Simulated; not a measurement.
# Mg on the Pt(100) surface

Mg atoms on one face of a Pt(100) slab of four planes, one for every nine atoms of the outermost plane. The atoms were relaxed with PBE. Deeper planes are drawn paler.

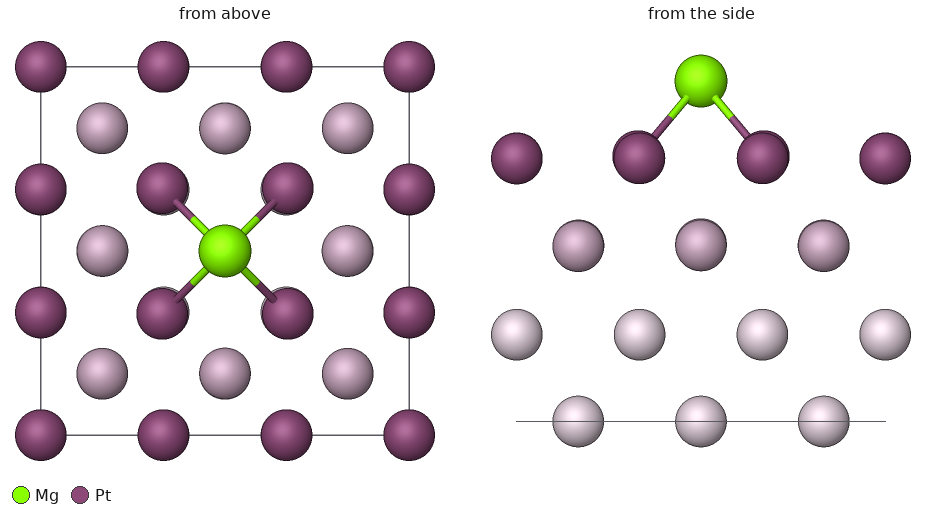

Each Mg sits in a hollow between four atoms, 1.72 Å above the outermost plane of Pt, with Mg–Pt distances of 2.63 Å. Whether another site would be lower in energy isn't told by this run.

Measured cost: 16 min on 4 threads of Arm Neoverse V1, shared host (relaxation of atoms, PBE, MgPt36, 37 atoms, k-mesh 4×4×1, cutoff 420 eV).
